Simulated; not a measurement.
**FeAs2 (Lollingite): converging the G0W0 gap**

How do accuracy and time trade against each other in G0W0 on FeAs2 (Lollingite)?

Program: an electronic-structure code. Level of theory: G0W0 on LDA, plane waves, PAW. Results are calculated unless marked as measured.

In doubt: one-shot GW on d or f shells is unsure, so the values of those runs are not to be relied on.

## (1) The starting structure

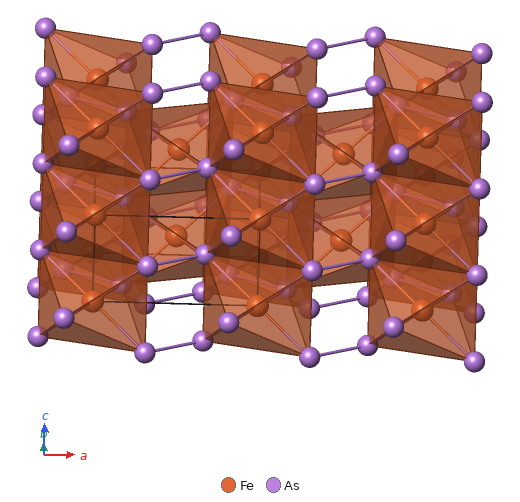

The cell as given, slightly off an axis (iron orange, arsenic purple). 2×1×2 cells are drawn. Some periodic images of atoms are drawn too.

The cell and positions come from the Crystallography Open Database and are kept as given unless a step says otherwise. The default PAW set here is soft_2. Its files were made with PBE.

## (2) 119 empty bands, screening to 69 eV

Now the one-shot GW correction: screening in the RPA, then the self-energy of the levels asked for.

The input, input.yaml:

```yaml
crystal:
  lattice:
    - [5.3012, 0.0, 0.0]
    - [0.0, 5.9858, 0.0]
    - [0.0, 0.0, 2.8822]
  atoms:
    - { symbol: Fe, position: [0.0, 0.0, 0.0] }
    - { symbol: Fe, position: [0.5, 0.5, 0.5] }
    - { symbol: As, position: [0.1763, 0.3624, 0.0] }
    - { symbol: As, position: [0.8237, 0.6376, 0.0] }
    - { symbol: As, position: [0.6763, 0.1376, 0.5] }
    - { symbol: As, position: [0.3237, 0.8624, 0.5] }
kpoints:
  mp_grid: { grid: [4, 4, 6] }
hamiltonian:
  xc: lda
scf:
  occupations: { method: fixed }
gw:
  n_empty_bands: 119
  ecut_chi: 69
  qp_bands: [v2, c2]
  qp_kpoints: band_edges
  screening: { model: contour_deformation }
```

Started as:

```sh
> dft run input.yaml --threads 3 --pin off --max-ram 92160MiB --backend cuda --events-out ev --progress --plain --runs-dir out --devices 1 --max-vram 13GiB  # rebuilt from the run's record
```

Numbers of over 12 decimals in the logs are rounded to 6 here.

The log of the run:

```text
GPUs: using 1 of 1 available (devices: 1).
Engine: dft, x86_64-unknown-linux-gnu
Pseudopotentials: kind: paw
Pseudopotential: Fe, paw, valence charge 16, recommended cutoff 420 eV (normal), Fe.paw
Pseudopotential: As, paw, valence charge 15, recommended cutoff 420 eV (normal), As.paw
Functional definition: SPW92
  exchange = slater_x
  correlation = pw_c
device memory: the entry about to start is reckoned to put 1.9 GiB on a device that reports 38.1 GiB free (of which the cap on the GPU budget leaves the run 13.0 GiB)
GPU FFT provider: cuFFT
GPU libraries: cuBLAS 13.8.2, cuFFT 12.4.0, cuSOLVER 12.3.4
Crystal: 6 atoms, lattice volume = 91.458 Å³
Basis set: ecut = 420 eV, 1781 PW (Γ)
Bands: 56, of which v1, the nominal top of the filled ones, is band 46 counted from 1 (45 counted from 0)
Symmetry: 8 space group operations
Space group: Pnnm (ITA 58), of the structure as read, at distance tolerance 4.5e-5 Å
k-points: 36 of 96
Non-local potential: Fe, projectors of the file, l = 0: 3, l = 1: 2, l = 2: 3, l = 3: 1
Non-local potential: As, projectors of the file, l = 0: 2, l = 1: 2, l = 2: 3, l = 3: 1
PAW form: soft (Blöchl's): semilocal exchange-correlation on the pseudo side does not see the compensation charge
PAW frozen core: Fe, regenerated for the run's functional, and the local potential with it (the file was generated under x = pbe(κ = 0.804, μ = 0.219515), c = pbe(β = 0.066725))
PAW frozen core: As, regenerated for the run's functional, and the local potential with it (the file was generated under x = pbe(κ = 0.804, μ = 0.219515), c = pbe(β = 0.066725))
PAW one-centre angular grid: Fe, 590 points (default); XC on 64 Gauss nodes
PAW one-centre angular grid: As, 590 points (default); XC on 64 Gauss nodes
Initial density: superposition of atomic densities (neutral atoms: chi_scale 0, normalization atom), corrected by the library's trained network
Initial wavefunctions: pseudopotential atomic-orbital guess
GPU buffer pool allocated for 32400 grid points (all kernels)
GPU transforms: local potential and band sums: pruned to the plane-wave sphere, on 36×45×20
Functional: x = slater, c = lda
SCF iter   1: F=—  HF=-27936.826389 eV  |F-HF|=—  |Δ(HF+E_count)|=         —  Δρ=9.49e-3  dr2=4.18e-2  ethr=1.77e-3  ⟨swp⟩=4.4  Hψ=5913  notcnv=0  defer=261
preconditioner: auto → Resta (q_TF=auto, 2.731 Å⁻¹)  ε∞=9.5  [insulator: Δε(μ)=0.270 eV  Ē_g=8.012 eV  n_scr=38 (ndim 8)  ℏωp=23.3 eV  f_vac=0.000  ε∞_Penn≈9.5]
SCF iter   2: F=—  HF=-27936.827907 eV  |F-HF|=—  |Δ(HF+E_count)|=   1.52e-3  Δρ=9.81e-3  dr2=9.82e-2  ethr=4.54e-5  ⟨swp⟩=3.0  Hψ=4071  notcnv=0  defer=287
SCF iter   3: F=—  HF=-27936.819662 eV  |F-HF|=—  |Δ(HF+E_count)|=   8.24e-3  Δρ=5.86e-3  dr2=2.08e-2  ethr=4.54e-5  ⟨swp⟩=3.0  Hψ=2472  notcnv=0  defer=287
SCF iter   4: F=—  HF=-27936.816795 eV  |F-HF|=—  |Δ(HF+E_count)|=   2.87e-3  Δρ=1.75e-3  dr2=1.82e-3  ethr=2.26e-5  ⟨swp⟩=2.0  Hψ=2042  notcnv=0  defer=288
SCF iter   5: F=—  HF=-27936.816346 eV  |F-HF|=—  |Δ(HF+E_count)|=   4.50e-4  Δρ=2.41e-4  dr2=6.50e-5  ethr=1.97e-6  ⟨swp⟩=2.7  Hψ=3307  notcnv=0  defer=284
SCF iter   6: F=—  HF=-27936.816320 eV  |F-HF|=—  |Δ(HF+E_count)|=   2.60e-5  Δρ=6.01e-5  dr2=3.35e-6  ethr=7.07e-8  ⟨swp⟩=2.7  Hψ=3541  notcnv=0  defer=85
SCF iter   7: F=—  HF=-27936.816318 eV  |F-HF|=—  |Δ(HF+E_count)|=   1.31e-6  Δρ=2.86e-5  dr2=6.21e-7  ethr=3.65e-9  ⟨swp⟩=2.1  Hψ=3135  notcnv=0  defer=87
SCF iter   8: F=—  HF=-27936.816318 eV  |F-HF|=—  |Δ(HF+E_count)|=   5.61e-9  Δρ=1.64e-5  dr2=2.15e-7  ethr=6.75e-10  ⟨swp⟩=1.0  Hψ=1934  notcnv=0  defer=87
SCF iter   9: F=-27936.816318 eV  HF=-27936.816318 eV  |F-HF|=3.05e-8  |Δ(HF+E_count)|=   1.74e-8  Δρ=6.28e-6  dr2=3.48e-8  ethr=1.09e-10  ⟨swp⟩=8.4  Hψ=6505  notcnv=0
SCF 1 converged in 9 iterations: F = -27936.816318 eV  dr2 = 3.48e-8
  greatest PAW one-centre occupation: 1.001 electrons in one spin orbital (limit 2), on the Fe atom at site 0 (counted from 0), in its partial waves of l = 1
device memory: the entry about to start is reckoned to put 2.3 GiB (of the 2.4 GiB reckoned in all, the device holds 0.1 GiB already) on a device that reports 38.1 GiB free (of which the cap on the GPU budget leaves the run 12.9 GiB)
NSCF: frozen V_eff on 36 k-points
the band table was solved once the SCF had ended and its energy, with any forces and stress, was formed, with the checks that follow a solve (7571 applications of the Hamiltonian). They found nothing against the state; the energy, forces and stress were not computed again (output.eigenvalues in the input reference)
device memory: the entry about to start is reckoned to put 4.0 GiB on a device that reports 38.1 GiB free (of which the cap on the GPU budget leaves the run 13.0 GiB)
NSCF: frozen V_eff on 36 k-points
G₀W₀ screening: q 1/36
[... further progress lines ...]
SCF converged after 9 iterations
Free energy (F): -27936.816318 eV
Harris-Foulkes:  -27936.816318 eV  (|F-HF|=3.05e-8)
Internal energy: -27936.816318 eV  (E = F + TS)
E sigma→0 (E₀):  -27936.816318 eV
Fermi energy:    14.240246 eV
--- Per-component energies (eV) ---
  E_band       = -1229.173982
  E_kinetic    = 1130.334270
  E_local      = -10544.402309  (includes V_loc(G=0)·N_el)
  E_nonlocal   = -2220.504142
  E_hartree    = 5362.008276
  E_xc         = -555.841101
  E_vxc        = -629.083606  (∫ρ·V_xc dr)
  E_paw        = -9625.640145  (= ΣΔE_a)
  E_vpaw       = 310.477497  (= ΣTr[D̂ρ^β])
  E_aug_tail   = 0.001579  (compensation charges beyond the density's cutoff)
  E_ewald      = -11491.876738
  E_core_change = 9.103992  (= ΣΔE_core)
  E_smearing   = -0.000000  (= −TS)
  E_closure    = 0.000000  (closes the sum)
  Σ components = -27936.816318   (vs F -27936.816318, Δ=0.00e0)
--- Band table (eV; the first three rows and the last of 36) ---
  k-point 0: bands = [... 42 lower, 13.6783, 14.0303, 14.0827, 14.1629, 15.8356, 16.7035, 18.4363, 18.9442, ... 6 higher]
  k-point 1: bands = [... 42 lower, 13.6512, 13.7147, 13.8894, 13.9335, 14.7762, 15.9045, 16.3975, 17.6391, ... 6 higher]
  k-point 2: bands = [... 42 lower, 13.2988, 13.4734, 13.5829, 13.9085, 14.4943, 14.8592, 15.8490, 16.0193, ... 6 higher]
  k-point 35: bands = [... 42 lower, 13.4338, 13.4338, 14.2046, 14.2046, 14.7983, 14.7983, 16.6746, 16.6746, ... 6 higher]
--- G₀W₀: contour deformation, 8 samples at zero and on the imaginary axis and 1 off it, 96 q-points, 119 empty bands' worth ---
  eigenvalues of the whole cell's RPA ε∞ on this k-mesh (on a slab, of 1 + 4πα/V) = 26.3498, 28.7399, 41.6945; static W/v taken at q = 0 is 0.032333
  bands read: the sum over 165 bands ends inside a degenerate multiplet in 23 slots, whose members it reads at an even weight; the widest, k=3: bands 165 to 166 (counted from 1) at 1/2 each
  gw.qp_kpoints: band_edges: 36 of 36 stored k-points solved, in 2 passes; an edge of the gap read off the rows below is read off those points alone
    ik  band        ε_KS         Σx   Σc(E_QP)       V_xc       Z   E_QP_lin       E_QP  E_QP is
     0    45     14.0827   -35.0041     5.7962   -30.2494  0.6293    15.0860    15.1242  root
     0    46     14.1629   -35.2905     5.8070   -30.5366  0.6310    15.1800    15.2160  root
     0    47     15.8356   -26.0968    -2.5041   -29.9278  0.6784    17.1626    17.1626  root
     0    48     16.7035   -11.0035    -3.8308   -15.4125  0.7605    17.2906    17.2817  root
     1    45     13.8894   -30.1463     3.0438   -28.2512  0.6552    15.0001    15.0382  root
     1    46     13.9335   -33.6180     5.5465   -29.0750  0.6253    14.8921    14.9370  root
     1    47     14.7762   -20.2250    -2.4582   -23.6327  0.6940    15.7322    15.7258  root
     1    48     15.9045   -24.8139    -2.6808   -28.7546  0.6829    17.1642    17.1644  root
     2    45     13.5829   -32.8343     5.4525   -28.3944  0.6204    14.5467    14.5956  root
     2    46     13.9085   -30.8147     3.0883   -28.8835  0.6514    15.0335    15.0657  root
     2    47     14.4943   -25.7105    -2.5356   -29.5015  0.6543    15.7586    15.7497  root
     2    48     14.8592   -20.8474    -3.2182   -25.1321  0.6836    15.9231    15.9256  root
     3    45     13.9161   -30.9242     4.5028   -27.3730  0.6480    14.8323    14.8677  root
     3    46     13.9161   -30.9242     4.5028   -27.3730  0.6480    14.8323    14.8677  root
     3    47     14.7694   -24.8285    -3.6800   -29.7982  0.6474    16.0516    16.0590  root
     3    48     14.7694   -24.8285    -3.6800   -29.7982  0.6474    16.0516    16.0590  root
     4    45     14.0570   -34.7610     5.8142   -29.9762  0.6285    15.0472    15.0863  root
     4    46     14.1007   -34.7400     5.7991   -29.9701  0.6302    15.0926    15.1299  root
     4    47     15.9631   -24.2803    -2.8776   -28.4293  0.6852    17.2327    17.2345  root
     4    48     16.8862   -16.1693    -3.7733   -20.8041  0.7334    17.7566    17.7477  root
     5    45     13.9154   -27.7588     3.7935   -24.7793  0.6661    14.7036    14.7294  root
     5    46     14.1802   -32.4338     4.5016   -28.9713  0.6512    15.1908    15.2192  root
     5    47     15.0196   -20.5027    -2.3770   -23.8350  0.6913    15.9672    15.9749  root
     5    48     16.1070   -16.1396    -3.2154   -20.1389  0.7307    16.8929    16.8908  root
[...]
34    45     14.0194   -28.7950     4.0948   -25.5271  0.6657    14.8240    14.8462  root
    34    46     14.0194   -28.7950     4.0948   -25.5271  0.6657    14.8240    14.8462  root
    34    47     14.6941   -23.8985    -3.3237   -28.5042  0.6662    15.9864    15.9761  root
    34    48     14.6941   -23.8985    -3.3237   -28.5042  0.6662    15.9864    15.9761  root
    35    45     14.2046   -22.5429     2.5246   -20.5693  0.7183    14.7488    14.7556  root
    35    46     14.2046   -22.5429     2.5246   -20.5693  0.7183    14.7488    14.7556  root
    35    47     14.7983   -25.4952    -3.8730   -30.7293  0.6421    16.1495    16.1594  root
    35    48     14.7983   -25.4952    -3.8730   -30.7293  0.6421    16.1495    16.1594  root
```

Wall time 47 s (1 × NVIDIA H100 80GB HBM3 (shared by 6 runs) with 3 threads of AMD EPYC 7R13 (Zen 3), shared host); peak memory 1.4 GiB; 84 s of CPU time.

Reading the cycles: dr2 is the Hartree energy of the density residual (eV), the measure of convergence; HF is the Harris–Foulkes estimate of the energy, which meets the free energy F at convergence.

Numbers from this step:

| Item | Value |
| --- | --- |
| bands summed | 165 |
| RPA ε∞ on this mesh (eigenvalues) | 26.35, 28.74, 41.69 |
| plane waves in the screening matrix | 113 |
| q-points in the mesh | 96 |
| G0W0 gap on the mesh | 0.5066 eV |
| k of the valence top | 0, 0.25, 0.1667 |
| k of the conduction bottom | 0, 0, 0.1667 |
| starting gap on the mesh | 0.2540 eV |
| Z at the valence top | 0.6512 |
| Z at the conduction bottom | 0.6940 |
| least direct G0W0 gap on the computed points | 0.6840 eV |

The gap on the mesh goes from 0.25 eV to 0.51 eV, a correction of +0.25 eV, though a band edge has moved to another state.

## (3) 336 empty bands, screening to 138 eV

Another rung: the empty bands reach about as high as the screening cutoff, so the two stay in balance.

input.yaml: that of step 2 with these lines changed.

```diff
@@ -19,4 +19,4 @@
 gw:
-  n_empty_bands: 119
-  ecut_chi: 69
+  n_empty_bands: 336
+  ecut_chi: 138
   qp_bands: [v2, c2]
```

The log of the run:

```text
GPUs: using 1 of 1 available (devices: 1).
[...]
GPU FFT provider: cuFFT
GPU libraries: cuBLAS 13.8.2, cuFFT 12.4.0, cuSOLVER 12.3.4
Crystal: 6 atoms, lattice volume = 91.458 Å³
Basis set: ecut = 420 eV, 1781 PW (Γ)
Bands: 56, of which v1, the nominal top of the filled ones, is band 46 counted from 1 (45 counted from 0)
Symmetry: 8 space group operations
[...]
k-points: 36 of 96
[...]
GPU buffer pool allocated for 32400 grid points (all kernels)
[...]
SCF iter   1: F=—  HF=-27936.826389 eV  |F-HF|=—  |Δ(HF+E_count)|=         —  Δρ=9.49e-3  dr2=4.18e-2  ethr=1.77e-3  ⟨swp⟩=4.4  Hψ=5913  notcnv=0  defer=261
[...]
SCF iter   9: F=-27936.816318 eV  HF=-27936.816318 eV  |F-HF|=3.05e-8  |Δ(HF+E_count)|=   1.74e-8  Δρ=6.28e-6  dr2=3.48e-8  ethr=1.09e-10  ⟨swp⟩=8.4  Hψ=6505  notcnv=0
SCF 1 converged in 9 iterations: F = -27936.816318 eV  dr2 = 3.48e-8
[...]
NSCF: frozen V_eff on 36 k-points
[...]
G₀W₀ screening: q 1/36
[... further progress lines ...]
SCF converged after 9 iterations
Free energy (F): -27936.816318 eV
[...]
Internal energy: -27936.816318 eV  (E = F + TS)
E sigma→0 (E₀):  -27936.816318 eV
Fermi energy:    14.240246 eV
[...]
--- Band table (eV; the first three rows and the last of 36) ---
  k-point 0: bands = [... 42 lower, 13.6783, 14.0303, 14.0827, 14.1629, 15.8356, 16.7035, 18.4363, 18.9442, ... 6 higher]
  k-point 1: bands = [... 42 lower, 13.6512, 13.7147, 13.8894, 13.9335, 14.7762, 15.9045, 16.3975, 17.6391, ... 6 higher]
  k-point 2: bands = [... 42 lower, 13.2988, 13.4734, 13.5829, 13.9085, 14.4943, 14.8592, 15.8490, 16.0193, ... 6 higher]
  k-point 35: bands = [... 42 lower, 13.4338, 13.4338, 14.2046, 14.2046, 14.7983, 14.7983, 16.6746, 16.6746, ... 6 higher]
[...]
0    45     14.0827   -35.0041     5.6401   -30.2494  0.6168    14.9377    14.9683  root
     0    46     14.1629   -35.2905     5.6526   -30.5366  0.6186    15.0336    15.0616  root
     0    47     15.8356   -26.0968    -2.8207   -29.9278  0.6703    16.8440    16.8458  root
     0    48     16.7035   -11.0035    -4.1921   -15.4125  0.7580    16.9214    16.9204  root
     1    45     13.8894   -30.1463     2.7647   -28.2512  0.6446    14.7325    14.7591  root
     1    46     13.9335   -33.6180     5.3862   -29.0750  0.6116    14.7393    14.7767  root
     1    47     14.7762   -20.2250    -2.7618   -23.6327  0.6845    15.4321    15.4221  root
     1    48     15.9045   -24.8139    -2.9996   -28.7546  0.6730    16.8436    16.8456  root
[...]
35    45     14.2046   -22.5429     2.2468   -20.5693  0.7118    14.4758    14.4778  root
    35    46     14.2046   -22.5429     2.2468   -20.5693  0.7118    14.4758    14.4778  root
    35    47     14.7983   -25.4952    -4.2245   -30.7293  0.6290    15.8181    15.8079  root
    35    48     14.7983   -25.4952    -4.2245   -30.7293  0.6290    15.8181    15.8079  root
```

It took 2.6 min on 1 × NVIDIA H100 80GB HBM3 (shared by 6 runs) with 3 threads; peak memory 2.3 GiB; 4.7 min of CPU time.

Numbers from this step:

```
bands summed                                 : 382
RPA ε∞ on this mesh (eigenvalues)            : 26.01, 28.52, 41.40
plane waves in the screening matrix          : 337
q-points in the mesh                         : 96
G0W0 gap on the mesh                         : 0.3606 eV
k of the valence top                         : 0, 0, 0
k of the conduction bottom                   : 0, 0, 0.1667
starting gap on the mesh                     : 0.2540 eV
Z at the valence top                         : 0.6186
Z at the conduction bottom                   : 0.6845
least direct G0W0 gap on the computed points : 0.6146 eV
```

Against the run with 4×4×6 mesh, 119 empty bands, screening to 69 eV, the gap moves by −0.15 eV.

## (4) 724 empty bands, screening to 230 eV

input.yaml: that of step 3 with these lines changed.

```diff
@@ -19,4 +19,4 @@
 gw:
-  n_empty_bands: 336
-  ecut_chi: 138
+  n_empty_bands: 724
+  ecut_chi: 230.0
   qp_bands: [v2, c2]
```

The log of the run:

```text
GPUs: using 1 of 1 available (devices: 1).
[...]
GPU FFT provider: cuFFT
GPU libraries: cuBLAS 13.8.2, cuFFT 12.4.0, cuSOLVER 12.3.4
Crystal: 6 atoms, lattice volume = 91.458 Å³
Basis set: ecut = 420 eV, 1781 PW (Γ)
Bands: 56, of which v1, the nominal top of the filled ones, is band 46 counted from 1 (45 counted from 0)
Symmetry: 8 space group operations
[...]
k-points: 36 of 96
[...]
14    45     13.6061   -33.1406     5.2618   -28.6341  0.5962    14.3299    14.3613  root ?
[...]
35    45     14.2046   -22.5429     2.1327   -20.5693  0.7067    14.3629    14.3637  root
    35    46     14.2046   -22.5429     2.1327   -20.5693  0.7067    14.3629    14.3637  root
    35    47     14.7983   -25.4952    -4.3779   -30.7293  0.6171    15.6788    15.6545  root
    35    48     14.7983   -25.4952    -4.3779   -30.7293  0.6171    15.6788    15.6545  root
[key lines of the parts left out:]
SCF converged after 9 iterations
Free energy (F): -27936.816318 eV
Fermi energy:    14.240246 eV
```

Wall time 4.8 min (1 × NVIDIA H100 80GB HBM3 (shared by 6 runs) with 3 threads); peak memory 5.4 GiB; 8.7 min of CPU time.

Numbers from this step:

```
bands summed                                 : 770
RPA ε∞ on this mesh (eigenvalues)            : 25.89, 28.44, 41.29
plane waves in the screening matrix          : 757
G0W0 gap on the mesh                         : 0.3436 eV
k of the valence top                         : 0, 0, 0
k of the conduction bottom                   : 0, 0, 0.1667
starting gap on the mesh                     : 0.2540 eV
least direct G0W0 gap on the computed points : 0.5977 eV
```

Against the run with 4×4×6 mesh, 336 empty bands, screening to 138 eV, the gap moves by −0.017 eV.

(Part 1 of 2 ends here.)

[Paths, hosts, dates, memory and timing lines, banners, echoed tables and standing remarks are left out of the program output.]

[Logs are printed without paths, hosts, clocks, repeated set-up lines and the standing remarks that a program may print on its own settings, such as how far it seeks lower states.]

[Runs of the session that timed out or met a known fault of the program may be left out.]

[Cells called generated may have been cut or substituted from an entry of the Crystallography Open Database or the Materials Project.]

[Hosts, paths, dates, database ids (printed as entryN), source tags and the programs' standing remarks are cut or masked in the printed files.]
